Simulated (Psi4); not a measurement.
**Run report: P2H2, property calculation**

- system: P2H2 (phosphanylidenephosphane)
- method: PBE/heavy-aug-cc-pVDZ, RKS (Psi4 1.11)

The geometry comes from this level: GFN2-xTB.

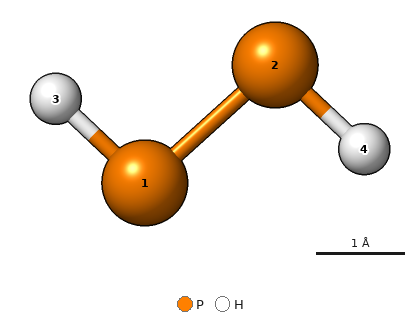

*The structure (ball-and-stick view, seen on its broad side; atoms are numbered from 1 in the order of the input).*

Bond lengths as drawn: H–P 1.40 Å and P–P 2.02 Å.

Input (calc.inp):
```
memory 1600 MB

molecule {
  0 1
  P     -0.024370    -1.003630     0.088350
  P      0.024420     1.003540    -0.088260
  H      1.037260    -1.067570     1.003320
  H     -1.037310     1.067660    -1.003410
  units angstrom
  symmetry c1
}

set basis heavy-aug-cc-pVDZ
set puream true
set scf_type pk
set dft_radial_points 99
set dft_spherical_points 590

e, wfn = energy("pbe", return_wfn=True)
oeprop(wfn, "DIPOLE", "QUADRUPOLE", "MULLIKEN_CHARGES", "LOWDIN_CHARGES", title="PBE")
```

Run on 1 thread of Intel Xeon @ 2.50GHz (Skylake/Cascade Lake), 16 GiB of memory available, shared host.

Launched with:
```bash
psi4 -i calc.inp -o calc.out -n 1
```

The program's output:
```
Psi4 1.11 release

   => Loading Basis Set <=

    Name: HEAVY-AUG-CC-PVDZ
    Role: ORBITAL
    Keyword: BASIS

         ---------------------------------------------------------
                                   SCF
                              RKS Reference
                        1 Threads,   1525 MiB Core
         ---------------------------------------------------------

  ==> Geometry <==

    Molecular point group: c1
    Full point group: C1

    Geometry (in Angstrom), charge = 0, multiplicity = 1:

       Center              X                  Y                   Z               Mass
    ------------   -----------------  -----------------  -----------------  -----------------
         P           -0.024393424367    -1.003587836140     0.088307836140    30.973761998420
         P            0.024396575633     1.003582163860    -0.088302163860    30.973761998420
         H            1.037236575633    -1.067527836140     1.003277836140     1.007825032230
         H           -1.037333424367     1.067702163860    -1.003452163860     1.007825032230

  Running in c1 symmetry.

  Rotational constants: A =      4.46369  B =      0.25685  C =      0.24288 [cm^-1]
  Rotational constants: A = 133818.05404  B =   7700.28263  C =   7281.29556 [MHz]
  Nuclear repulsion =   76.759456495580409

  Charge       = 0
  Multiplicity = 1
  Electrons    = 32
  Nalpha       = 16
  Nbeta        = 16

  ==> Algorithm <==

  SCF Algorithm Type is PK.
  DIIS enabled.
  MOM disabled.
  Fractional occupation disabled.
  Guess Type is SAD.
  Energy threshold   = 1.00e-06
  Density threshold  = 1.00e-06
  Integral threshold = 1.00e-12

  ==> Primary Basis <==

  Basis Set: HEAVY-AUG-CC-PVDZ
    Blend: HEAVY-AUG-CC-PVDZ
    Number of shells: 28
    Number of basis functions: 64
    Number of Cartesian functions: 68
    Spherical Harmonics?: true
    Max angular momentum: 2

  ==> DFT Potential <==

   => LibXC <=

    Version 7.1.2

   => Composite Functional: PBE <=

    PBE GGA Exchange-Correlation Functional

    Deriv               =              1
    GGA                 =           TRUE
    Meta                =          FALSE

    Exchange Hybrid     =          FALSE
    MP2 Hybrid          =          FALSE

   => Exchange Functionals <=

    1.0000     XC_GGA_X_PBE

   => Correlation Functionals <=

    1.0000     XC_GGA_C_PBE

   => LibXC Density Thresholds  <==

    XC_GGA_C_PBE:  1.00E-12
    XC_GGA_X_PBE:  1.00E-15

   => Molecular Quadrature <=

    Radial Scheme          =       TREUTLER
    Pruning Scheme         =           NONE
    Nuclear Scheme         =       TREUTLER

    Blocking Scheme        =         OCTREE
    BS radius alpha        =              1
    Pruning alpha          =              1
    Radial Points          =             99
    Spherical Points       =            590
    Total Points           =         226949
    Total Blocks           =           1717
    Max Points             =            256
    Max Functions          =             64
    Weights Tolerance      =       1.00E-15

  ==> Integral Setup <==

  Using in-core PK algorithm.
   Calculation information:
      Number of atoms:                   4
      Number of AO shells:              28
      Number of primitives:            116
      Number of atomic orbitals:        68
      Number of basis functions:        64

      Integral cutoff                 1.00e-12
      Number of threads:                 1

  Performing in-core PK
  Using 4328480 doubles for integral storage.
  We computed 82619 shell quartets total.
  Whereas there are 82621 unique shell quartets.

  ==> DiskJK: Disk-Based J/K Matrices <==

    J tasked:                  Yes
    K tasked:                   No
    wK tasked:                  No
    Memory [MiB]:              732
    Schwarz Cutoff:          1E-12

  Cached 100.0% of DFT collocation blocks in 0.403 [GiB].

  Minimum eigenvalue in the overlap matrix is 8.3952305238E-04.
  Reciprocal condition number of the overlap matrix is 1.6432683403E-04.
    Using symmetric orthogonalization.

  ==> Pre-Iterations <==

  SCF Guess: Superposition of Atomic Densities via on-the-fly atomic UHF (no occupation information).

   -------------------------
    Irrep   Nso     Nmo
   -------------------------
     A         64      64
   -------------------------
    Total      64      64
   -------------------------

  ==> Iterations <==

                        Total Energy        Delta E     RMS |[F,P]|

   @RKS iter SAD:  -683.34852495608231   -6.83349e+02   0.00000e+00
   @RKS iter   1:  -683.47838409092174   -1.29859e-01   5.20354e-03 ADIIS/DIIS
   @RKS iter   2:  -683.46402276217964    1.43613e-02   5.57536e-03 ADIIS/DIIS
   @RKS iter   3:  -683.56342995236730   -9.94072e-02   6.44842e-04 ADIIS/DIIS
   @RKS iter   4:  -683.56489013942939   -1.46019e-03   9.23691e-05 DIIS
   @RKS iter   5:  -683.56492110216732   -3.09627e-05   1.59726e-05 DIIS
   @RKS iter   6:  -683.56491910946625    1.99270e-06   2.82058e-05 DIIS
   @RKS iter   7:  -683.56492200069670   -2.89123e-06   1.11548e-06 DIIS
   @RKS iter   8:  -683.56492200522655   -4.52985e-09   2.07506e-07 DIIS
  Energy and wave function converged.

  ==> Post-Iterations <==

   Electrons on quadrature grid:
      Ntotal   =   31.9999999249 ; deviation = -7.510e-08

    Orbital Energies [Eh]
    ---------------------

    Doubly Occupied:

       1A    -76.341927     2A    -76.341915     3A     -6.329832
       4A     -6.329776     5A     -4.548693     6A     -4.548619
       7A     -4.546864     8A     -4.546386     9A     -4.543647
      10A     -4.543155    11A     -0.637696    12A     -0.500518
      13A     -0.328289    14A     -0.325943    15A     -0.256382
      16A     -0.232975

    Virtual:

      17A     -0.136524    18A     -0.016970    19A     -0.013862
      20A      0.012672    21A      0.029687    22A      0.036481
      23A      0.038487    24A      0.053923    25A      0.067928
      26A      0.074217    27A      0.080190    28A      0.091796
      29A      0.134286    30A      0.153414    31A      0.153888
      32A      0.202737    33A      0.214414    34A      0.259649
      35A      0.268000    36A      0.322455    37A      0.328667
      38A      0.339873    39A      0.484455    40A      0.484693
      41A      0.485443    42A      0.550529    43A      0.558216
      44A      0.564884    45A      0.571221    46A      0.579197
      47A      0.582513    48A      0.612358    49A      0.626660
      50A      0.672021    51A      0.702872    52A      0.720703
      53A      0.778990    54A      0.805940    55A      0.840494
      56A      0.901992    57A      1.015414    58A      1.212013
      59A      1.381136    60A      1.386178    61A      1.505538
      62A      1.572762    63A      1.928387    64A      1.949434

    Final Occupation by Irrep:
              A
    DOCC [    16 ]
    NA   [    16 ]
    NB   [    16 ]

  @RKS Final Energy:  -683.56492200522655

   => Energetics <=

    Nuclear Repulsion Energy =             76.7594564955804088
    One-Electron Energy =               -1097.6597288622067481
    Two-Electron Energy =                 384.1886925291105399
    DFT Exchange-Correlation Energy =     -46.8533421677107498
    Empirical Dispersion Energy =           0.0000000000000000
    VV10 Nonlocal Energy =                  0.0000000000000000
    Total Energy =                       -683.5649220052265491

Computation Completed

Properties will be evaluated at   0.000000,   0.000000,   0.000000 [a0]

Properties computed using the SCF density matrix

 Multipole Moments:

 ------------------------------------------------------------------------------------
     Multipole            Electronic (a.u.)      Nuclear  (a.u.)        Total (a.u.)
 ------------------------------------------------------------------------------------

 L = 1.  Multiply by 2.5417464519 to convert [e a0] to [Debye]
 Dipole X            :          0.0001483           -0.0000937            0.0000546
 Dipole Y            :         -0.0001909            0.0001686           -0.0000223
 Dipole Z            :          0.0002175           -0.0001686            0.0000489
 Magnitude           :                                                    0.0000766

 ------------------------------------------------------------------------------------

	total time  =          9 seconds =       0.15 minutes

Properties will be evaluated at   0.000000,   0.000000,   0.000000 [a0]

Properties computed using the PBE density matrix

 Multipole Moments:

 ------------------------------------------------------------------------------------
     Multipole            Electronic (a.u.)      Nuclear  (a.u.)        Total (a.u.)
 ------------------------------------------------------------------------------------

 L = 1.  Multiply by 2.5417464519 to convert [e a0] to [Debye]
 Dipole X            :          0.0001483           -0.0000937            0.0000546
 Dipole Y            :         -0.0001909            0.0001686           -0.0000223
 Dipole Z            :          0.0002175           -0.0001686            0.0000489
 Magnitude           :                                                    0.0000766

 L = 2.  Multiply by 1.3450342976 to convert [e a0^2] to [Debye ang]
 Quadrupole XX       :        -28.1206487            7.7484030          -20.3722457
 Quadrupole XY       :          3.9788899           -5.2864914           -1.3076015
 Quadrupole XZ       :         -6.6448885            7.2025697            0.5576812
 Quadrupole YY       :       -137.3233342          116.0420700          -21.2812641
 Quadrupole YZ       :         16.0725127          -17.1449046           -1.0723919
 Quadrupole ZZ       :        -28.2899538            8.0256677          -20.2642861
 Traceless XX        :         36.4573302          -36.1903106            0.2670196
 Traceless YY        :        -72.7453553           72.1033564           -0.6419988
 Traceless ZZ        :         36.2880251          -35.9130459            0.3749792

 ------------------------------------------------------------------------------------
  Mulliken Charges: (a.u.)
   Center  Symbol    Alpha    Beta     Spin     Total
       1     P     7.53411  7.53411  0.00000 -0.06823
       2     P     7.53418  7.53418  0.00000 -0.06835
       3     H     0.46586  0.46586  0.00000  0.06828
       4     H     0.46585  0.46585  0.00000  0.06830

   Total alpha = 16.00000, Total beta = 16.00000, Total charge =  0.00000

  Lowdin Charges: (a.u.)
   Center  Symbol    Alpha    Beta     Spin     Total
       1     P     7.54294  7.54294  0.00000 -0.08587
       2     P     7.54295  7.54295  0.00000 -0.08590
       3     H     0.45707  0.45707  0.00000  0.08586
       4     H     0.45705  0.45705  0.00000  0.08591

  Total alpha = 16.00000, Total beta = 16.00000, Total charge =  0.00000

    Psi4 run time: 0:00:09.19
```

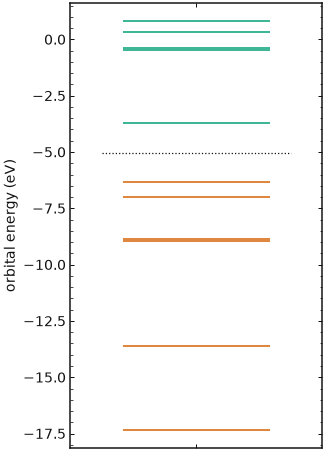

*Orbital energies near the frontier; the dotted line parts filled from empty levels, and levels within 0.02 eV of each other stand side by side.*

Highest filled −6.34 eV, lowest empty −3.71 eV, 2.63 eV apart.

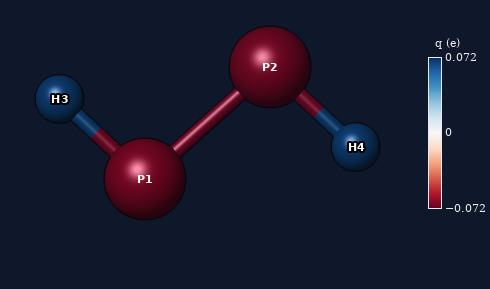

*Mulliken charges, as the colour of each atom (ball-and-stick view, seen at a tilt; atoms are numbered from 1 in the order of the input).*

By element: P −0.07 and H +0.07 e.

Key numbers:

- outcome: converged
- total energy: −683.564922 hartree
- basis functions: 64
- HOMO: −6.34 eV
- LUMO: −3.72 eV
- dipole moment: 0.00 D
- wall time: 11 s
- peak memory: 0.74 GiB
